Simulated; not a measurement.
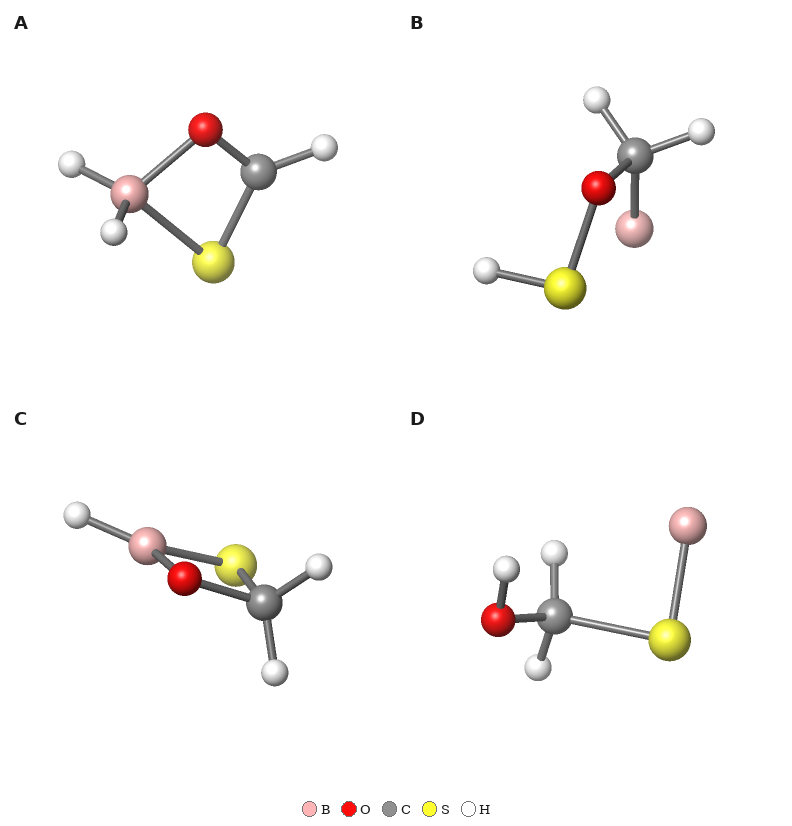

4 stationary structures of one formula. Geometries: PBE0-D4/def2-TZVP. Electronic energies: RHF-CCSD(T) (frozen core)/def2-TZVPP, without zero-point energy. No frequency run is at hand to confirm each as a minimum. Each is one conformer, not always the lowest.

Question: Which is lowest in energy, and by how much?

Answer: C is lowest (Cs); A lies 86.9 kJ/mol above it (Cs), D lies 354.6 kJ/mol above it (C1), B lies 567.8 kJ/mol above it (C1).

Time and hardware: 4 timed runs behind this (CCSD(T)/def2-TZVPP; inputs of 7 atoms) needed 38 to 43 s of wall time each, on 2 threads of Arm Neoverse V2. The hosts were shared, and the program was a development build.
